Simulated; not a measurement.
# Into the barrier: Ag/AlN/Ag

The density of states of Ag/AlN/Ag, layer by layer along the current (PBE). Dotted lines bound the barrier, the dashed one is the Fermi level; the scale's end colour stands for higher values too. The parts are Ag fcc (001) sqrt2 x sqrt2, AlN rock salt (001) sqrt2 x sqrt2 and Ag fcc (001) sqrt2 x sqrt2. To fit on one net, parts of the stack are strained in the plane by up to 2.0 %. The stack stands between vacuum, so its outermost layers are free surfaces.

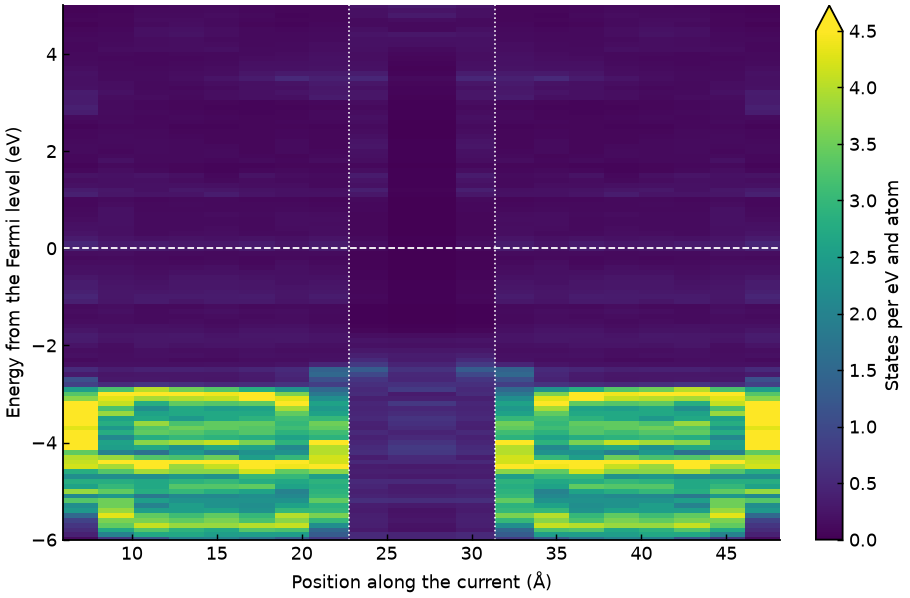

Within 0.15 eV of the Fermi level the layers inside both electrodes have about 0.24 states per eV and atom; the barrier's first layer has 0.11 (Al/N), its last one 0.11 (Al/N), and those between them about 0.020. States of a metal reach a little way into an insulator beside it; here few of them are left in the middle.

Unless a measurement is named, the values are calculated.

Cost of the run (SCF, transmission and DOS, PBE, AlAg4N, 48 atoms, k-mesh 8×8×1, cutoff 420 eV): 22 s of wall time on 1 × NVIDIA GB200 with 8 threads of Arm Neoverse V2, shared host.
